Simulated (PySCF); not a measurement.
## Single-point calculation, with input and output: AlH₂F

The run: single-point calculation of AlH₂F. Method and program: RKS PBE0-D4/def2-TZVPP, density fitting (PySCF 2.14.0).

The geometry comes from this level: PBE0-D4/def2-TZVP.

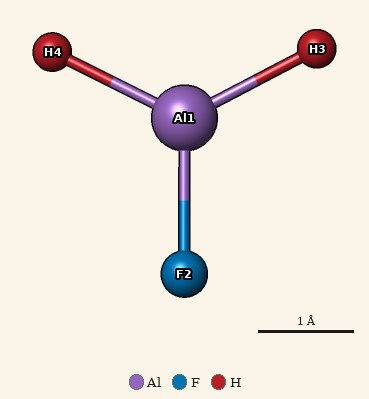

The input geometry (ball-and-stick view, seen on its broad side; atoms are numbered from 1 in the order of the input). Sticks mark near contacts. Bond lengths as drawn: Al–F 1.65 Å and Al–H 1.58 Å.

Results in brief:

| quantity | value |
| --- | --- |
| outcome | converged |
| total energy | −9343.5250 eV |
| dispersion energy | −0.0268 eV |
| hardware | 4 threads of Arm Neoverse V1, 23 GiB of memory available, shared host |
| wall time | 2.1 s (CPU time 5.7 s) |
| peak memory | 0.4 GiB |

Input file:
```python
import json, numpy as np
from pyscf import gto, scf, dft, mp, cc
EV, BOHR = 27.211386245988, 0.529177210903
mol = gto.M(atom="""
Al -1.459695 -0.491786 -0.890702
F -1.661928 -0.487387 0.746712
H -0.990984 -1.844465 -1.549775
H -1.753395 0.857010 -1.651090
""", basis="def2-tzvpp", charge=0, spin=0, max_memory=8670, verbose=0)
def mean_field(mol, dm=None):
    mf = dft.RKS(mol, xc="pbe0").density_fit()
    mf.conv_tol = 1e-9; mf.grids.level = 4
    mf.kernel(dm0=dm)
    if not mf.converged: mf = mf.newton().run(mf.mo_coeff, mf.mo_occ)
    assert mf.converged
    return mf
def d4(mol):
    from pyscf.dispersion.dftd4 import DFTD4Dispersion
    real = gto.M(atom=[(mol.atom_pure_symbol(i), mol.atom_coord(i)) for i in range(4)], unit='B', charge=mol.charge, spin=None, basis='def2-svp', verbose=0)
    r = DFTD4Dispersion(real, xc="pbe0", atm=True).get_dispersion(grad=True); return r["energy"], r["gradient"]
def energy_and_gradient(mol, dm=None):
    mf = mean_field(mol, dm); e, g = d4(mol)
    return mf, (mf.e_tot + e) * EV, (mf.nuc_grad_method().kernel()[:4] + g) * EV / BOHR
out = {}
mf = mean_field(mol); e = d4(mol)[0]
out.update(energy=(mf.e_tot + e) * EV, converged=True, dispersion=e * EV)
out['s2'] = mf.spin_square()[0]; out['nelec'] = mol.nelec
print(f"Total energy {out['energy']:.6f} eV, <S^2> {out['s2']:.4f}")
json.dump(out, open("out.json", "w"), default=float)
```

Launched with:
```bash
OMP_NUM_THREADS=4 python run.py
```

The program's output:
```
Total energy -9343.525026 eV, <S^2> 0.0000
```
